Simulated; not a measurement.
Run report: GaNH4O, molecular dynamics (part 1 of 4)

System: GaNH4O.
Method: RKS PBE0/def2-SVP.

It belongs to a series of runs on one base structure; here: dynamics from the start. Figures and captions count atoms from 1; the log counts them from 0 in places.

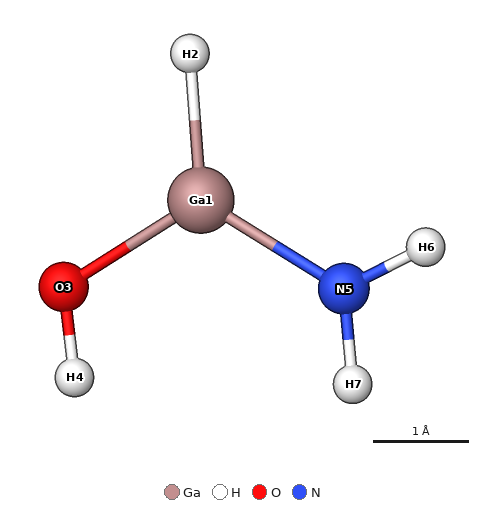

Fig. 1: The input geometry (ball-and-stick view, seen at a tilt; atoms are numbered from 1 in the order of the input). Sticks mark near contacts.

## Input file
```yaml
crystal:
  periodic: [false, false, false]
  atoms:
    - { symbol: Ga, position_ang: [-0.059548, -0.162409, 0.149408] }
    - { symbol: H, position_ang: [-0.12814, -0.187932, 1.697819] }
    - { symbol: O, position_ang: [1.554602, -0.229111, -0.614842] }
    - { symbol: H, position_ang: [1.555454, -0.218685, -1.576358] }
    - { symbol: "N", position_ang: [-1.510162, -0.072353, -0.930925] }
    - { symbol: H, position_ang: [-2.45959, -0.030693, -0.582512] }
    - { symbol: H, position_ang: [-1.484615, -0.050717, -1.94249] }
basis:
  gaussian: { orbitals: def2-SVP }
hamiltonian:
  xc: pbe0
md:
  timestep: 0.5
  n_steps: 150
  ensemble: nve
  temperature: 300.0
  initial_velocities: maxwell_boltzmann
  seed: 568115
  masses: [{ species: H, mass: 3.016 }]
```

Run on 1 thread of Arm Neoverse V1, 24 GiB of memory available, shared host.

Run as:
```bash
dft run input.yaml --threads 1 --pin off --max-ram 2048MiB --backend cpu --events-out ev --progress --plain --runs-dir out
```

## Log
```
Engine: dft, aarch64-unknown-linux-gnu
Functional definition: PBE0
  parameter a = 0.25
  parameter kappa = 0.804
  parameter beta = 0.06672455060314922
  exchange = (1 - a)*pbe_x(kappa = kappa, mu = beta*pi^2/3) + a*exact_x
  correlation = pbe_c(beta = beta)
856 factors; integrals over basis functions are off by at most 5.6e-4 eV
mean field evaluation 1: about -55951.0576 eV, gradient 7.3e1 eV
mean field evaluation 2: about -55932.2502 eV, gradient 1.2e2 eV
mean field evaluation 4: about -55960.9342 eV, gradient 4.1e0 eV
mean field evaluation 8: about -55960.9770 eV, gradient 6.7e-2 eV
mean field -55960.97705401 eV, -2056.5279750222 hartree, gradient 8.2e-6 eV, S^2 0.000000; 0 other end points of the search recorded, 0 dependent functions left out
the calculation of the forces begins
reference -55960.97708076 eV, -2056.5279760055 hartree; 25, 25 occupied and 55, 55 virtual orbitals, 856 factors
md step     0: t =     0.00 fs  T =   300.0 K  F+E_penalty+E_count = -55960.97705401 eV  E_kin = 0.193890 eV  conserved = -55960.78316401 eV  (25 SCF iters)
these checks for a lower state are left out or cut short: starts, cluster_reference, orbital_swaps, neighbouring_geometries, increment
856 factors; integrals over basis functions are off by at most 5.2e-4 eV
mean field evaluation 16: about -55960.9613 eV, gradient 7.0e-1 eV
mean field -55960.97339118 eV, -2056.5278404159 hartree, gradient 8.2e-5 eV, S^2 0.000000; 0 other end points of the search recorded, 0 dependent functions left out
the calculation of the forces begins
reference -55960.97341788 eV, -2056.5278413970 hartree; 25, 25 occupied and 55, 55 virtual orbitals, 856 factors
md step     1: t =     0.50 fs  T =   294.4 K  F+E_penalty+E_count = -55960.97339118 eV  E_kin = 0.190240 eV  conserved = -55960.78315144 eV  (27 SCF iters)
[... from here on the SCF iterations and repeated set-up lines of each step are left out, up to the last step ...]
md step     2: t =     1.00 fs  T =   278.5 K  F+E_penalty+E_count = -55960.96305269 eV  E_kin = 0.179988 eV  conserved = -55960.78306460 eV  (27 SCF iters)
md step     3: t =     1.50 fs  T =   254.7 K  F+E_penalty+E_count = -55960.94750955 eV  E_kin = 0.164599 eV  conserved = -55960.78291068 eV  (27 SCF iters)
md step     4: t =     2.00 fs  T =   226.7 K  F+E_penalty+E_count = -55960.92926236 eV  E_kin = 0.146547 eV  conserved = -55960.78271580 eV  (24 SCF iters)
md step     5: t =     2.50 fs  T =   199.4 K  F+E_penalty+E_count = -55960.91142091 eV  E_kin = 0.128899 eV  conserved = -55960.78252164 eV  (25 SCF iters)
md step     6: t =     3.00 fs  T =   177.4 K  F+E_penalty+E_count = -55960.89705198 eV  E_kin = 0.114677 eV  conserved = -55960.78237546 eV  (24 SCF iters)
md step     7: t =     3.50 fs  T =   164.2 K  F+E_penalty+E_count = -55960.88845168 eV  E_kin = 0.106137 eV  conserved = -55960.78231482 eV  (23 SCF iters)
md step     8: t =     4.00 fs  T =   161.3 K  F+E_penalty+E_count = -55960.88657063 eV  E_kin = 0.104216 eV  conserved = -55960.78235416 eV  (24 SCF iters)
md step     9: t =     4.50 fs  T =   167.6 K  F+E_penalty+E_count = -55960.89079437 eV  E_kin = 0.108315 eV  conserved = -55960.78247924 eV  (23 SCF iters)
md step    10: t =     5.00 fs  T =   180.3 K  F+E_penalty+E_count = -55960.89916036 eV  E_kin = 0.116507 eV  conserved = -55960.78265289 eV  (24 SCF iters)
md step    11: t =     5.50 fs  T =   195.1 K  F+E_penalty+E_count = -55960.90892615 eV  E_kin = 0.126097 eV  conserved = -55960.78282878 eV  (24 SCF iters)
md step    12: t =     6.00 fs  T =   207.8 K  F+E_penalty+E_count = -55960.91728410 eV  E_kin = 0.134318 eV  conserved = -55960.78296624 eV  (27 SCF iters)
md step    13: t =     6.50 fs  T =   215.0 K  F+E_penalty+E_count = -55960.92199795 eV  E_kin = 0.138958 eV  conserved = -55960.78304022 eV  (27 SCF iters)
md step    14: t =     7.00 fs  T =   214.7 K  F+E_penalty+E_count = -55960.92180839 eV  E_kin = 0.138763 eV  conserved = -55960.78304508 eV  (27 SCF iters)
md step    15: t =     7.50 fs  T =   206.7 K  F+E_penalty+E_count = -55960.91655377 eV  E_kin = 0.133567 eV  conserved = -55960.78298680 eV  (27 SCF iters)
md step    16: t =     8.00 fs  T =   192.1 K  F+E_penalty+E_count = -55960.90706300 eV  E_kin = 0.124180 eV  conserved = -55960.78288295 eV  (27 SCF iters)
md step    17: t =     8.50 fs  T =   173.5 K  F+E_penalty+E_count = -55960.89488965 eV  E_kin = 0.112132 eV  conserved = -55960.78275733 eV  (24 SCF iters)
md step    18: t =     9.00 fs  T =   153.7 K  F+E_penalty+E_count = -55960.88197389 eV  E_kin = 0.099344 eV  conserved = -55960.78262945 eV  (24 SCF iters)
md step    19: t =     9.50 fs  T =   135.9 K  F+E_penalty+E_count = -55960.87031755 eV  E_kin = 0.087800 eV  conserved = -55960.78251706 eV  (25 SCF iters)
md step    20: t =    10.00 fs  T =   122.6 K  F+E_penalty+E_count = -55960.86169681 eV  E_kin = 0.079263 eV  conserved = -55960.78243335 eV  (24 SCF iters)
md step    21: t =    10.50 fs  T =   116.1 K  F+E_penalty+E_count = -55960.85744194 eV  E_kin = 0.075055 eV  conserved = -55960.78238743 eV  (24 SCF iters)
md step    22: t =    11.00 fs  T =   117.4 K  F+E_penalty+E_count = -55960.85828693 eV  E_kin = 0.075903 eV  conserved = -55960.78238392 eV  (24 SCF iters)
md step    23: t =    11.50 fs  T =   126.7 K  F+E_penalty+E_count = -55960.86429089 eV  E_kin = 0.081867 eV  conserved = -55960.78242340 eV  (24 SCF iters)
md step    24: t =    12.00 fs  T =   142.9 K  F+E_penalty+E_count = -55960.87482770 eV  E_kin = 0.092325 eV  conserved = -55960.78250243 eV  (24 SCF iters)
md step    25: t =    12.50 fs  T =   164.1 K  F+E_penalty+E_count = -55960.88864297 eV  E_kin = 0.106029 eV  conserved = -55960.78261356 eV  (23 SCF iters)
md step    26: t =    13.00 fs  T =   187.6 K  F+E_penalty+E_count = -55960.90397770 eV  E_kin = 0.121232 eV  conserved = -55960.78274530 eV  (24 SCF iters)
md step    27: t =    13.50 fs  T =   210.2 K  F+E_penalty+E_count = -55960.91875836 eV  E_kin = 0.135876 eV  conserved = -55960.78288214 eV  (24 SCF iters)
md step    28: t =    14.00 fs  T =   228.8 K  F+E_penalty+E_count = -55960.93084895 eV  E_kin = 0.147844 eV  conserved = -55960.78300520 eV  (27 SCF iters)
md step    29: t =    14.50 fs  T =   240.2 K  F+E_penalty+E_count = -55960.93835286 eV  E_kin = 0.155258 eV  conserved = -55960.78309438 eV  (27 SCF iters)
md step    30: t =    15.00 fs  T =   242.6 K  F+E_penalty+E_count = -55960.93993310 eV  E_kin = 0.156803 eV  conserved = -55960.78313037 eV  (27 SCF iters)
md step    31: t =    15.50 fs  T =   235.2 K  F+E_penalty+E_count = -55960.93510523 eV  E_kin = 0.152005 eV  conserved = -55960.78310038 eV  (27 SCF iters)
md step    32: t =    16.00 fs  T =   218.8 K  F+E_penalty+E_count = -55960.92442868 eV  E_kin = 0.141426 eV  conserved = -55960.78300259 eV  (27 SCF iters)
md step    33: t =    16.50 fs  T =   196.0 K  F+E_penalty+E_count = -55960.90952108 eV  E_kin = 0.126671 eV  conserved = -55960.78285011 eV  (27 SCF iters)
md step    34: t =    17.00 fs  T =   170.5 K  F+E_penalty+E_count = -55960.89283703 eV  E_kin = 0.110165 eV  conserved = -55960.78267155 eV  (24 SCF iters)
md step    35: t =    17.50 fs  T =   146.5 K  F+E_penalty+E_count = -55960.87721077 eV  E_kin = 0.094705 eV  conserved = -55960.78250625 eV  (23 SCF iters)
md step    36: t =    18.00 fs  T =   128.2 K  F+E_penalty+E_count = -55960.86524586 eV  E_kin = 0.082853 eV  conserved = -55960.78239309 eV  (23 SCF iters)
md step    37: t =    18.50 fs  T =   118.1 K  F+E_penalty+E_count = -55960.85871777 eV  E_kin = 0.076360 eV  conserved = -55960.78235827 eV  (24 SCF iters)
md step    38: t =    19.00 fs  T =   117.2 K  F+E_penalty+E_count = -55960.85817623 eV  E_kin = 0.075770 eV  conserved = -55960.78240575 eV  (24 SCF iters)
md step    39: t =    19.50 fs  T =   124.3 K  F+E_penalty+E_count = -55960.86288099 eV  E_kin = 0.080364 eV  conserved = -55960.78251727 eV  (24 SCF iters)
md step    40: t =    20.00 fs  T =   136.8 K  F+E_penalty+E_count = -55960.87107860 eV  E_kin = 0.088419 eV  conserved = -55960.78265972 eV  (26 SCF iters)
md step    41: t =    20.50 fs  T =   151.2 K  F+E_penalty+E_count = -55960.88050813 eV  E_kin = 0.097711 eV  conserved = -55960.78279717 eV  (24 SCF iters)
md step    42: t =    21.00 fs  T =   164.1 K  F+E_penalty+E_count = -55960.88895813 eV  E_kin = 0.106057 eV  conserved = -55960.78290119 eV  (23 SCF iters)
md step    43: t =    21.50 fs  T =   172.9 K  F+E_penalty+E_count = -55960.89471596 eV  E_kin = 0.111760 eV  conserved = -55960.78295635 eV  (27 SCF iters)
md step    44: t =    22.00 fs  T =   176.2 K  F+E_penalty+E_count = -55960.89682188 eV  E_kin = 0.113861 eV  conserved = -55960.78296038 eV  (27 SCF iters)
md step    45: t =    22.50 fs  T =   173.6 K  F+E_penalty+E_count = -55960.89511999 eV  E_kin = 0.112199 eV  conserved = -55960.78292089 eV  (27 SCF iters)
md step    46: t =    23.00 fs  T =   166.0 K  F+E_penalty+E_count = -55960.89015220 eV  E_kin = 0.107301 eV  conserved = -55960.78285117 eV  (23 SCF iters)
md step    47: t =    23.50 fs  T =   155.0 K  F+E_penalty+E_count = -55960.88295908 eV  E_kin = 0.100193 eV  conserved = -55960.78276573 eV  (24 SCF iters)
md step    48: t =    24.00 fs  T =   142.6 K  F+E_penalty+E_count = -55960.87484927 eV  E_kin = 0.092171 eV  conserved = -55960.78267865 eV  (23 SCF iters)
md step    49: t =    24.50 fs  T =   130.9 K  F+E_penalty+E_count = -55960.86717610 eV  E_kin = 0.084575 eV  conserved = -55960.78260158 eV  (23 SCF iters)
md step    50: t =    25.00 fs  T =   121.6 K  F+E_penalty+E_count = -55960.86114814 eV  E_kin = 0.078605 eV  conserved = -55960.78254330 eV  (24 SCF iters)
md step    51: t =    25.50 fs  T =   116.3 K  F+E_penalty+E_count = -55960.85768397 eV  E_kin = 0.075174 eV  conserved = -55960.78250956 eV  (24 SCF iters)
md step    52: t =    26.00 fs  T =   115.8 K  F+E_penalty+E_count = -55960.85731427 eV  E_kin = 0.074811 eV  conserved = -55960.78250328 eV  (24 SCF iters)
md step    53: t =    26.50 fs  T =   120.1 K  F+E_penalty+E_count = -55960.86013076 eV  E_kin = 0.077605 eV  conserved = -55960.78252533 eV  (24 SCF iters)
md step    54: t =    27.00 fs  T =   128.7 K  F+E_penalty+E_count = -55960.86577704 eV  E_kin = 0.083204 eV  conserved = -55960.78257321 eV  (24 SCF iters)
md step    55: t =    27.50 fs  T =   140.6 K  F+E_penalty+E_count = -55960.87348431 eV  E_kin = 0.090841 eV  conserved = -55960.78264302 eV  (24 SCF iters)
md step    56: t =    28.00 fs  T =   153.8 K  F+E_penalty+E_count = -55960.88214362 eV  E_kin = 0.099416 eV  conserved = -55960.78272756 eV  (24 SCF iters)
md step    57: t =    28.50 fs  T =   166.5 K  F+E_penalty+E_count = -55960.89042048 eV  E_kin = 0.107603 eV  conserved = -55960.78281767 eV  (25 SCF iters)
md step    58: t =    29.00 fs  T =   176.4 K  F+E_penalty+E_count = -55960.89690587 eV  E_kin = 0.114004 eV  conserved = -55960.78290229 eV  (24 SCF iters)
md step    59: t =    29.50 fs  T =   181.5 K  F+E_penalty+E_count = -55960.90029929 eV  E_kin = 0.117331 eV  conserved = -55960.78296821 eV  (24 SCF iters)
md step    60: t =    30.00 fs  T =   180.4 K  F+E_penalty+E_count = -55960.89961416 eV  E_kin = 0.116612 eV  conserved = -55960.78300265 eV  (24 SCF iters)
md step    61: t =    30.50 fs  T =   172.3 K  F+E_penalty+E_count = -55960.89437739 eV  E_kin = 0.111382 eV  conserved = -55960.78299511 eV  (24 SCF iters)
md step    62: t =    31.00 fs  T =   157.6 K  F+E_penalty+E_count = -55960.88478610 eV  E_kin = 0.101845 eV  conserved = -55960.78294087 eV  (25 SCF iters)
md step    63: t =    31.50 fs  T =   137.6 K  F+E_penalty+E_count = -55960.87177061 eV  E_kin = 0.088926 eV  conserved = -55960.78284418 eV  (25 SCF iters)
md step    64: t =    32.00 fs  T =   114.8 K  F+E_penalty+E_count = -55960.85691653 eV  E_kin = 0.074197 eV  conserved = -55960.78271970 eV  (25 SCF iters)
md step    65: t =    32.50 fs  T =    92.3 K  F+E_penalty+E_count = -55960.84222614 eV  E_kin = 0.059635 eV  conserved = -55960.78259107 eV  (24 SCF iters)
md step    66: t =    33.00 fs  T =    73.1 K  F+E_penalty+E_count = -55960.82974681 eV  E_kin = 0.047261 eV  conserved = -55960.78248539 eV  (24 SCF iters)
md step    67: t =    33.50 fs  T =    59.9 K  F+E_penalty+E_count = -55960.82115102 eV  E_kin = 0.038726 eV  conserved = -55960.78242544 eV  (24 SCF iters)
md step    68: t =    34.00 fs  T =    54.1 K  F+E_penalty+E_count = -55960.81738621 eV  E_kin = 0.034963 eV  conserved = -55960.78242368 eV  (23 SCF iters)
md step    69: t =    34.50 fs  T =    55.7 K  F+E_penalty+E_count = -55960.81849376 eV  E_kin = 0.036019 eV  conserved = -55960.78247520 eV  (24 SCF iters)
md step    70: t =    35.00 fs  T =    63.6 K  F+E_penalty+E_count = -55960.82365867 eV  E_kin = 0.041093 eV  conserved = -55960.78256581 eV  (24 SCF iters)
md step    71: t =    35.50 fs  T =    75.5 K  F+E_penalty+E_count = -55960.83144074 eV  E_kin = 0.048768 eV  conserved = -55960.78267280 eV  (24 SCF iters)
md step    72: t =    36.00 fs  T =    88.7 K  F+E_penalty+E_count = -55960.84012100 eV  E_kin = 0.057347 eV  conserved = -55960.78277397 eV  (24 SCF iters)
md step    73: t =    36.50 fs  T =   100.9 K  F+E_penalty+E_count = -55960.84805152 eV  E_kin = 0.065201 eV  conserved = -55960.78285053 eV  (24 SCF iters)
md step    74: t =    37.00 fs  T =   109.9 K  F+E_penalty+E_count = -55960.85394201 eV  E_kin = 0.071048 eV  conserved = -55960.78289446 eV  (23 SCF iters)
md step    75: t =    37.50 fs  T =   114.7 K  F+E_penalty+E_count = -55960.85702312 eV  E_kin = 0.074121 eV  conserved = -55960.78290186 eV  (23 SCF iters)
md step    76: t =    38.00 fs  T =   114.8 K  F+E_penalty+E_count = -55960.85710377 eV  E_kin = 0.074228 eV  conserved = -55960.78287626 eV  (23 SCF iters)
md step    77: t =    38.50 fs  T =   110.9 K  F+E_penalty+E_count = -55960.85452263 eV  E_kin = 0.071697 eV  conserved = -55960.78282546 eV  (23 SCF iters)
md step    78: t =    39.00 fs  T =   104.1 K  F+E_penalty+E_count = -55960.85002969 eV  E_kin = 0.067270 eV  conserved = -55960.78275964 eV  (24 SCF iters)
md step    79: t =    39.50 fs  T =    95.8 K  F+E_penalty+E_count = -55960.84462808 eV  E_kin = 0.061939 eV  conserved = -55960.78268943 eV  (23 SCF iters)
md step    80: t =    40.00 fs  T =    87.9 K  F+E_penalty+E_count = -55960.83940533 eV  E_kin = 0.056781 eV  conserved = -55960.78262464 eV  (24 SCF iters)
md step    81: t =    40.50 fs  T =    81.7 K  F+E_penalty+E_count = -55960.83537677 eV  E_kin = 0.052804 eV  conserved = -55960.78257317 eV  (24 SCF iters)
md step    82: t =    41.00 fs  T =    78.6 K  F+E_penalty+E_count = -55960.83335625 eV  E_kin = 0.050815 eV  conserved = -55960.78254076 eV  (24 SCF iters)
md step    83: t =    41.50 fs  T =    79.4 K  F+E_penalty+E_count = -55960.83386160 eV  E_kin = 0.051331 eV  conserved = -55960.78253072 eV  (25 SCF iters)
md step    84: t =    42.00 fs  T =    84.3 K  F+E_penalty+E_count = -55960.83705737 eV  E_kin = 0.054513 eV  conserved = -55960.78254471 eV  (23 SCF iters)
md step    85: t =    42.50 fs  T =    93.1 K  F+E_penalty+E_count = -55960.84273118 eV  E_kin = 0.060149 eV  conserved = -55960.78258182 eV  (23 SCF iters)
md step    86: t =    43.00 fs  T =   104.7 K  F+E_penalty+E_count = -55960.85030568 eV  E_kin = 0.067666 eV  conserved = -55960.78263939 eV  (24 SCF iters)
md step    87: t =    43.50 fs  T =   117.9 K  F+E_penalty+E_count = -55960.85888398 eV  E_kin = 0.076172 eV  conserved = -55960.78271226 eV  (23 SCF iters)
md step    88: t =    44.00 fs  T =   130.8 K  F+E_penalty+E_count = -55960.86733494 eV  E_kin = 0.084542 eV  conserved = -55960.78279306 eV  (24 SCF iters)
md step    89: t =    44.50 fs  T =   141.7 K  F+E_penalty+E_count = -55960.87441951 eV  E_kin = 0.091549 eV  conserved = -55960.78287053 eV  (24 SCF iters)
md step    90: t =    45.00 fs  T =   148.6 K  F+E_penalty+E_count = -55960.87896415 eV  E_kin = 0.096032 eV  conserved = -55960.78293202 eV  (24 SCF iters)
md step    91: t =    45.50 fs  T =   150.2 K  F+E_penalty+E_count = -55960.88006284 eV  E_kin = 0.097099 eV  conserved = -55960.78296408 eV  (24 SCF iters)
md step    92: t =    46.00 fs  T =   145.9 K  F+E_penalty+E_count = -55960.87728291 eV  E_kin = 0.094327 eV  conserved = -55960.78295609 eV  (24 SCF iters)
md step    93: t =    46.50 fs  T =   136.0 K  F+E_penalty+E_count = -55960.87082390 eV  E_kin = 0.087920 eV  conserved = -55960.78290383 eV  (24 SCF iters)
```

The PBE0/def2-SVP dynamics run behind this (7 atoms in its input) took 7.8 min on one thread of Arm Neoverse V1. The machine was shared, so the time is rough. The program was a development build.
